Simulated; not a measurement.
# Phonons of GaP (F-43m) against volume

Wanted: Grüneisen parameters and pressure coefficients of the modes of GaP (F-43m).

Method: DFT LDA, scalar-relativistic, plane waves, PAW; PAW set soft_1.

## Step 1: The structure

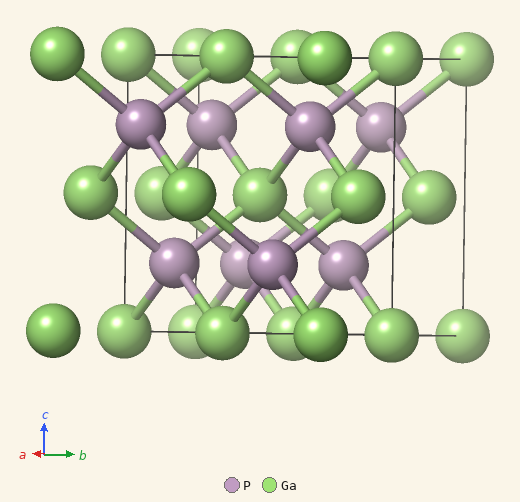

The starting structure, seen slightly off an axis (phosphorus pink, gallium green). 2×1×1 cells are drawn. This picture shows the conventional cell, with its axes. Bonds to atoms that aren't drawn are left out. Some periodic images of atoms are drawn too.

## Step 2: Relaxation

Harmonic phonons are second derivatives at a point where the forces vanish, and they are wanted at zero stress, so atoms and cell are relaxed first.

The input, input.yaml:

```yaml
crystal:
  lattice:
    - [0.0, 2.72525, 2.72525]
    - [2.72525, 0.0, 2.72525]
    - [2.72525, 2.72525, 0.0]
  atoms:
    - { symbol: P, position: [0.75, 0.75, 0.75] }
    - { symbol: Ga, position: [0.0, 0.0, 0.0] }
kpoints:
  mp_grid: { grid: [8, 8, 8] }
hamiltonian:
  xc: lda
  pseudopotentials: { kind: paw, paw: { folder: soft_1 }, xc_functional: pbe }
scf:
  occupations: { method: gaussian, width: 0.02 }
output:
  forces: true
  stress: true
  eigenvalues: true
relax:
  adjacent_minimum: "off"
  f_tol: 0.005
  max_steps: 80
  cell: { stress_tol: 0.05 }
```

Command:

```
$ dft run input.yaml --threads 4 --pin off --max-ram 10240MiB --backend cpu --events-out ev --progress --plain --runs-dir out
```

Numbers of over 12 decimals in the logs are rounded to 6 here.

The program printed:

```text
Engine: dft, aarch64-unknown-linux-gnu
Pseudopotentials: kind: paw
Pseudopotential: P, paw, valence charge 5, recommended cutoff 420 eV (normal), soft_1/P.paw
Pseudopotential: Ga, paw, valence charge 13, recommended cutoff 420 eV (normal), soft_1/Ga.paw
Functional definition: SPW92
  exchange = slater_x
  correlation = pw_c
Crystal: 2 atoms, lattice volume = 40.481 Å³
Basis set: ecut = 420 eV, 749 PW (Γ)
Bands: 13, of which v1, the nominal top of the filled ones, is band 9 counted from 1 (8 counted from 0)
Symmetry: 24 space group operations
Space group: F-43m (ITA 216), of the structure as read, at distance tolerance 3.4e-5 Å
k-points: 29 of 512 (time reversal used)
Non-local potential: P, projectors of the file, l = 0: 2, l = 1: 2, l = 2: 1
Non-local potential: Ga, projectors of the file, l = 0: 2, l = 1: 2, l = 2: 3, l = 3: 1
PAW form: soft (Blöchl's): semilocal exchange-correlation on the pseudo side does not see the compensation charge
PAW frozen core: P, regenerated for the run's functional, and the local potential with it (the file was generated under x = pbe(κ = 0.804, μ = 0.219515), c = pbe(β = 0.066725))
PAW frozen core: Ga, regenerated for the run's functional, and the local potential with it (the file was generated under x = pbe(κ = 0.804, μ = 0.219515), c = pbe(β = 0.066725))
PAW one-centre angular grid: P, 110 points (default); XC on 64 Gauss nodes
PAW one-centre angular grid: Ga, 590 points (default); XC on 64 Gauss nodes
Initial density: superposition of atomic densities (chi_scale 0.1, normalization cell, long waves kept (reshape's long-wave potential 0.00 eV rms))
Initial wavefunctions: pseudopotential atomic-orbital guess
Functional: x = slater, c = lda
SCF iter   1: F=—  HF=-4433.942967 eV  |F-HF|=—  |Δ(HF+E_count)|=         —  Δρ=4.35e-2  dr2=6.37e-1  ethr=3.10e-3  ⟨swp⟩=6.3  Hψ=2616  notcnv=0
preconditioner: auto → none  [insulator: Δε(μ)=1.791 eV  Ē_g=15.372 eV  σ=0.020 eV  W_gap=1.00  n_scr=14 (ndim 8)  ℏωp=24.8 eV  f_vac=0.000  D(μ)=0.00/eV (n_scr^D=0)  ε∞_Penn≈3.6]
SCF iter   2: F=—  HF=-4433.776778 eV  |F-HF|=—  |Δ(HF+E_count)|=   1.66e-1  Δρ=1.99e-2  dr2=9.03e-2  ethr=3.10e-3  ⟨swp⟩=2.1  Hψ=747  notcnv=0
SCF iter   3: F=—  HF=-4433.763041 eV  |F-HF|=—  |Δ(HF+E_count)|=   1.37e-2  Δρ=5.15e-3  dr2=1.12e-2  ethr=5.02e-4  ⟨swp⟩=3.1  Hψ=754  notcnv=0
SCF iter   4: F=—  HF=-4433.758810 eV  |F-HF|=—  |Δ(HF+E_count)|=   4.23e-3  Δρ=2.18e-3  dr2=6.88e-4  ethr=6.22e-5  ⟨swp⟩=3.0  Hψ=846  notcnv=0
SCF iter   5: F=—  HF=-4433.758506 eV  |F-HF|=—  |Δ(HF+E_count)|=   3.04e-4  Δρ=5.05e-4  dr2=4.02e-5  ethr=3.82e-6  ⟨swp⟩=2.0  Hψ=720  notcnv=0
SCF iter   6: F=—  HF=-4433.758506 eV  |F-HF|=—  |Δ(HF+E_count)|=   1.44e-7  Δρ=2.83e-5  dr2=1.86e-7  ethr=2.23e-7  ⟨swp⟩=2.4  Hψ=481  notcnv=0
SCF iter   7: F=-4433.758506 eV  HF=-4433.758506 eV  |F-HF|=1.69e-9  |Δ(HF+E_count)|=   8.57e-8  Δρ=5.83e-6  dr2=6.75e-9  ethr=5.56e-10  ⟨swp⟩=6.4  Hψ=1980  notcnv=0
SCF 1 converged in 7 iterations: F = -4433.758506 eV  dr2 = 6.75e-9
  greatest PAW one-centre occupation: 0.994 electrons in one spin orbital (limit 2), on the Ga atom at site 1 (counted from 0), in its partial waves of l = 2
relax step   1: F+E_penalty+E_count = -4433.75850600 eV  Δ(F+E_penalty+E_count) = +0.000e0 eV  max|allowed force component| = 1.203e-16 eV/Å  Δτ_max = 0.0000 Å  P = -2.743 GPa  Ω = 40.481 Å³  (7 SCF iters, dr2 threshold 1.00e-7 eV, accepted)
Crystal: 2 atoms, lattice volume = 39.562 Å³
Initial density: handed on by an earlier stage of this run
Initial wavefunctions: those handed on with the density
iter 1 solved again at ethr=4.46e-6 eV; its pass at ethr=3.10e-3 eV (dr2=8.02e-4 eV) is discarded
SCF iter   1: F=—  HF=-4433.769373 eV  |F-HF|=—  |Δ(HF+E_count)|=         —  Δρ=1.26e-3  dr2=8.98e-4  ethr=4.46e-6  ⟨swp⟩=2.0  Hψ=2861  notcnv=0
preconditioner: auto → none  [insulator: Δε(μ)=1.470 eV  Ē_g=15.589 eV  σ=0.020 eV  W_gap=1.00  n_scr=14 (ndim 8)  ℏωp=25.0 eV  f_vac=0.002  D(μ)=0.00/eV (n_scr^D=0)  ε∞_Penn≈3.6]
SCF iter   2: F=—  HF=-4433.769085 eV  |F-HF|=—  |Δ(HF+E_count)|=   2.87e-4  Δρ=4.55e-4  dr2=8.34e-5  ethr=4.46e-6  ⟨swp⟩=2.0  Hψ=480  notcnv=0
SCF iter   3: F=—  HF=-4433.769068 eV  |F-HF|=—  |Δ(HF+E_count)|=   1.68e-5  Δρ=1.31e-4  dr2=6.36e-6  ethr=4.63e-7  ⟨swp⟩=2.5  Hψ=499  notcnv=0
SCF iter   4: F=—  HF=-4433.769067 eV  |F-HF|=—  |Δ(HF+E_count)|=   9.73e-7  Δρ=4.69e-5  dr2=4.50e-7  ethr=3.53e-8  ⟨swp⟩=2.0  Hψ=638  notcnv=0
SCF iter   5: F=-4433.769067 eV  HF=-4433.769067 eV  |F-HF|=1.07e-8  |Δ(HF+E_count)|=   1.73e-7  Δρ=1.41e-5  dr2=4.71e-8  ethr=1.11e-9  ⟨swp⟩=6.6  Hψ=1982  notcnv=0
SCF 2 converged in 5 iterations: F = -4433.769067 eV  dr2 = 4.71e-8
relax step   2: F+E_penalty+E_count = -4433.76906728 eV  Δ(F+E_penalty+E_count) = -1.056e-2 eV  max|allowed force component| = 3.469e-17 eV/Å  Δτ_max = 0.0000 Å  P = -0.860 GPa  Ω = 39.562 Å³  energy of the carried Pulay correction = +1.152e-4 eV  (5 SCF iters, dr2 threshold 2.00e-7 eV, accepted)
Crystal: 2 atoms, lattice volume = 39.156 Å³
iter 1 solved again at ethr=9.43e-7 eV; its pass at ethr=3.10e-3 eV (dr2=1.70e-4 eV) is discarded
SCF iter   1: F=—  HF=-4433.770216 eV  |F-HF|=—  |Δ(HF+E_count)|=         —  Δρ=5.77e-4  dr2=1.87e-4  ethr=9.43e-7  ⟨swp⟩=2.7  Hψ=2766  notcnv=0
preconditioner: auto → none  [insulator: Δε(μ)=1.438 eV  Ē_g=15.633 eV  σ=0.020 eV  W_gap=1.00  n_scr=14 (ndim 8)  ℏωp=25.2 eV  f_vac=0.002  D(μ)=0.00/eV (n_scr^D=0)  ε∞_Penn≈3.6]
SCF iter   2: F=—  HF=-4433.770157 eV  |F-HF|=—  |Δ(HF+E_count)|=   5.89e-5  Δρ=2.10e-4  dr2=1.74e-5  ethr=9.43e-7  ⟨swp⟩=2.0  Hψ=479  notcnv=0
SCF iter   3: F=—  HF=-4433.770154 eV  |F-HF|=—  |Δ(HF+E_count)|=   3.48e-6  Δρ=6.36e-5  dr2=1.51e-6  ethr=9.69e-8  ⟨swp⟩=2.2  Hψ=495  notcnv=0
SCF iter   4: F=-4433.770154 eV  HF=-4433.770154 eV  |F-HF|=1.87e-7  |Δ(HF+E_count)|=   2.53e-7  Δρ=2.49e-5  dr2=1.21e-7  ethr=1.11e-9  ⟨swp⟩=7.5  Hψ=2165  notcnv=0
SCF 3 converged in 4 iterations: F = -4433.770154 eV  dr2 = 1.21e-7
relax step   3: F+E_penalty+E_count = -4433.77015352 eV  Δ(F+E_penalty+E_count) = -1.086e-3 eV  max|allowed force component| = 3.123e-17 eV/Å  Δτ_max = 0.0000 Å  P = +0.052 GPa  Ω = 39.156 Å³  energy of the carried Pulay correction = +1.669e-4 eV  (4 SCF iters, dr2 threshold 2.00e-7 eV, accepted)
[...]
relax step   4: F+E_penalty+E_count = -4433.77015442 eV  Δ(F+E_penalty+E_count) = -8.996e-7 eV  max|allowed force component| = 4.163e-17 eV/Å  Δτ_max = 0.0000 Å  P = +0.000 GPa  Ω = 39.178 Å³  energy of the carried Pulay correction = +1.640e-4 eV  (4 SCF iters, dr2 threshold 6.84e-9 eV, accepted)
Initial wavefunctions: pseudopotential atomic-orbital guess (no wavefunctions were taken with the density)
iter 1 solved again at ethr=1.52e-6 eV; its pass at ethr=3.10e-3 eV (dr2=2.74e-4 eV) is discarded
SCF iter   1: F=—  HF=-4433.769989 eV  |F-HF|=—  |Δ(HF+E_count)|=         —  Δρ=3.15e-5  dr2=1.18e-7  ethr=1.52e-6  ⟨swp⟩=2.7  Hψ=3592  notcnv=0
eigensolver tolerance schedule: the retry pair's looser diagonalisation over-reported the residual by 2323.45 of it (diagonalisation noise at an unbounded share of the residual, at the tolerance the schedule requests for it); recorded, not acted on — ethr = c·dr2/N_el stays at c = 1.0e-1
SCF iter   2: F=—  HF=-4433.769989 eV  |F-HF|=—  |Δ(HF+E_count)|=   3.65e-9  Δρ=2.52e-5  dr2=1.04e-7  ethr=6.55e-10  ⟨swp⟩=3.6  Hψ=813  notcnv=0
SCF iter   3: F=—  HF=-4433.769989 eV  |F-HF|=—  |Δ(HF+E_count)|=   1.38e-8  Δρ=6.18e-6  dr2=1.94e-8  ethr=5.77e-10  ⟨swp⟩=2.0  Hψ=636  notcnv=0
SCF iter   4: F=—  HF=-4433.769989 eV  |F-HF|=—  |Δ(HF+E_count)|=   1.97e-8  Δρ=8.57e-7  dr2=1.01e-10  ethr=1.08e-10  ⟨swp⟩=2.0  Hψ=636  notcnv=0
SCF iter   5: F=-4433.769989 eV  HF=-4433.769989 eV  |F-HF|=1.82e-12  |Δ(HF+E_count)|=  1.46e-11  Δρ=1.79e-7  dr2=5.11e-12  ethr=1.00e-12  ⟨swp⟩=7.7  Hψ=2051  notcnv=0
SCF 5 converged in 5 iterations: F = -4433.769989 eV  dr2 = 5.11e-12
relax step   5: F+E_penalty+E_count = -4433.76998868 eV  Δ(F+E_penalty+E_count) = +1.657e-4 eV  max|allowed force component| = 2.313e-17 eV/Å  Δτ_max = 0.0000 Å  P = -0.001 GPa  Ω = 39.178 Å³  stress off target by 1.13e-3 GPa  SCF on the basis re-selected at this cell (its energy is not comparable with the rows above)  (5 SCF iters)
basis re-selected at this cell: Δ(F+E_penalty+E_count) = +1.657e-4 eV, ΔP = -0.002 GPa vs the last step (what re-selecting the basis moved, of the pressure what is left beyond the Pulay correction that the steps carried, after the strain that the cell walked since its last selection, with what the two solves' SCF thresholds leave and, on support functions, any second-order correction that the steps lacked; it is no m [...]
SCF converged after 5 iterations
Free energy (F): -4433.769989 eV
Harris-Foulkes:  -4433.769989 eV  (|F-HF|=1.82e-12)
Internal energy: -4433.769989 eV  (E = F + TS)
E sigma→0 (E₀):  -4433.769989 eV
Fermi energy:    7.961660 eV
--- Per-component energies (eV) ---
  E_band       = -58.601965
  E_kinetic    = 182.113093
  E_local      = -1658.795374  (includes V_loc(G=0)·N_el)
  E_nonlocal   = -57.270870
  E_hartree    = 1006.425477
  E_xc         = -135.942082
  E_vxc        = -118.581420  (∫ρ·V_xc dr)
  E_paw        = -2445.114668  (= ΣΔE_a)
  E_vpaw       = -418.918162  (= ΣTr[D̂ρ^β])
  E_aug_tail   = -0.000182  (compensation charges beyond the density's cutoff)
  E_ewald      = -1327.031217
  E_core_change = 1.845833  (= ΣΔE_core)
  E_smearing   = -0.000000  (= −TS)
  E_closure    = 0.000000  (closes the sum)
  Σ components = -4433.769989   (vs F -4433.769989, Δ=0.00e0)
--- Forces (eV/Å), atoms counted from 1 ---
  atom   1  P      0.00000000     0.00000000    -0.00000000
  atom   2  Ga    -0.00000000    -0.00000000    -0.00000000
  max |Σ_I F_I| component: 2.78e-17 eV/Å
--- Stress (GPa, compression-positive) ---
       -0.001128      -0.000000      -0.000000
       -0.000000      -0.001128       0.000000
       -0.000000       0.000000      -0.001128
  P = ⅓ Tr σ = -0.0011 GPa (-0.011 kbar)
--- Band table (eV; the first three rows and the last of 29) ---
  k-point 0: bands = [... 5 lower, -5.5218, 7.2465, 7.2465, 7.2465, 9.1264, 11.0243, 11.0243, 11.0243]
  k-point 1: bands = [... 5 lower, -5.3106, 5.5643, 7.0000, 7.0000, 9.7031, 11.3918, 11.3918, 11.6614]
  k-point 2: bands = [... 5 lower, -4.7103, 3.2370, 6.5427, 6.5427, 9.3482, 11.9111, 11.9111, 13.5939]
  k-point 28: bands = [... 5 lower, -2.2607, 0.4620, 3.4688, 3.6118, 11.8454, 12.1517, 13.2438, 13.3036]
--- Relaxed structure (4 steps of the walk, 4 accepted, 1 SCFs on fresh bases) ---
  F+E_penalty+E_count = -4433.76998868 eV   max|allowed force component| = 2.313e-17 eV/Å   (the final SCF, on the basis selected at the relaxed cell)
  cell:  # Å, volume = 39.1785 Å³
    - [0, 2.695706, 2.695706]
    - [2.695706, 0, 2.695706]
    - [2.695706, 2.695706, 0]
  atoms:
    - { symbol: P, position: [0.75, 0.75, 0.75] }
    - { symbol: Ga, position: [0, 0, 0] }
```

The job ended after 2.9 s (4 threads of Arm Neoverse V1, shared host; peak memory 0.32 GiB).

The steps of the relaxation:

```tsv
step	energy less that of the first step (eV)	largest force component (eV/Å)	pressure (GPa)	volume (Å³)
1	0.0000	0.0000	-2.74	40.48
2	-0.0106	0.0000	-0.86	39.56
3	-0.0116	0.0000	0.05	39.16
4	-0.0116	0.0000	0.00	39.18
5*	-0.0115	0.0000	0.00	39.18
```

Relaxation steps marked * repeat the geometry before them on a plane-wave basis chosen anew for their cell, so energy and pressure can jump there.

Forces are held to the 24 operations that the run works with; a distortion that breaks them can't arise in this run.

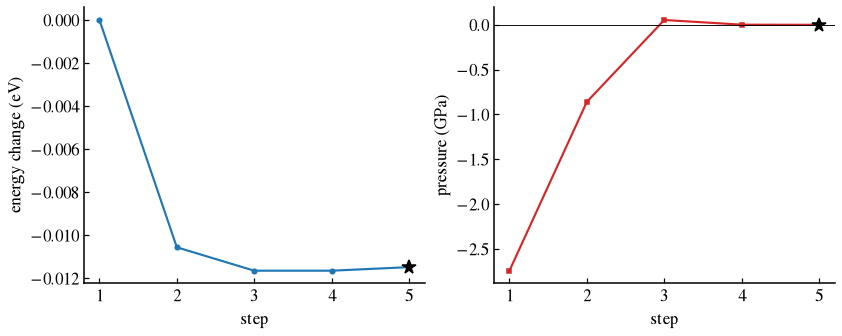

Energy and pressure along the relaxation. Stars mark steps on a basis chosen anew.

```tsv
conventional cell, symmetrised	before	after	change
a (Å)	5.451	5.391	-1.1 %
b (Å)	5.451	5.391	-1.1 %
c (Å)	5.451	5.391	-1.1 %
volume (Å³/atom)	20.24	19.59	-3.2 %
```

Final coordinates:

```xyz
2
Lattice="0.0000 2.6957 2.6957 2.6957 0.0000 2.6957 2.6957 2.6957 0.0000" Properties=species:S:1:pos:R:3 pbc="T T T"
P     4.0436    4.0436    4.0436
Ga    0.0000    0.0000    0.0000
```

Numbers from this step:

```
pressure          : -0.001128 GPa
gap on the k-mesh : 1.430 eV
volume per atom   : 19.59 Å³
```

In this step the volume went from 20.24 to 19.59 Å³/atom.

## Step 3: Tight relaxation

A first tight relaxation and response on 8×8×8 k points, not shown, drew a warning on the mesh, so the tight relaxation is repeated on 12×12×12 points.

input.yaml, the sections that differ from step 2:

```yaml
crystal:
  lattice:
    - [0.0, 2.6957057139, 2.6957057139]
    - [2.6957057139, 0.0, 2.6957057139]
    - [2.6957057139, 2.6957057139, 0.0]
  atoms:
    - { symbol: P, position: [0.75, 0.75, 0.75] }
    - { symbol: Ga, position: [0.0, 0.0, 0.0] }
kpoints:
  mp_grid: { grid: [12, 12, 12] }
scf:
  occupations: { method: fixed }
relax:
  adjacent_minimum: "off"
  f_tol: 0.001
  max_steps: 60
  cell: { stress_tol: 0.01 }
# hamiltonian, output: as in step 2
```

The program printed:

```text
[...]
Crystal: 2 atoms, lattice volume = 39.178 Å³
Basis set: ecut = 420 eV, 749 PW (Γ)
Bands: 13, of which v1, the nominal top of the filled ones, is band 9 counted from 1 (8 counted from 0)
Symmetry: 24 space group operations
[...]
k-points: 72 of 1728 (time reversal used)
[...]
k-point 71: bands = [... 5 lower, -2.2624, 0.4614, 3.4679, 3.6110, 11.8446, 12.1506, 13.2433, 13.3031]
--- Relaxed structure (1 steps of the walk, 1 accepted, 1 SCFs on fresh bases) ---
[...]
cell:  # Å, volume = 39.1785 Å³
    - [0.0, 2.6957057139, 2.6957057139]
    - [2.6957057139, 0.0, 2.6957057139]
    - [2.6957057139, 2.6957057139, 0.0]
  atoms:
    - { symbol: P, position: [0.750000, 0.750000, 0.750000] }
    - { symbol: Ga, position: [0.0, 0.0, 0.0] }
[key lines of the parts left out:]
SCF converged after 6 iterations
Free energy (F): -4433.772763 eV
Fermi energy:    7.244813 eV
P = ⅓ Tr σ = 0.0023 GPa (0.023 kbar)
```

It took 2.8 s on 4 threads; peak memory 0.35 GiB; 10 s of CPU time.

Little changed from the start: no atom moved by 0.005 Å and no cell edge by 0.1 %.

This step gave:

| Property | Result |
| --- | --- |
| pressure | 0.002334 GPa |
| gap on the k-mesh | 1.387 eV |

The forces vanish by symmetry and the pressure is 0.002 GPa, within the tolerances set. The cell now holds 19.59 Å³/atom.

(Part 1 of 3 ends here.)

[Logs are printed without paths, hosts, clocks, repeated set-up lines and the standing remarks that a program may print on its own settings, such as how far it seeks lower states.]

[Hosts, paths, dates, database ids (printed as entryN), source tags and the programs' standing remarks are cut or masked in the printed files.]
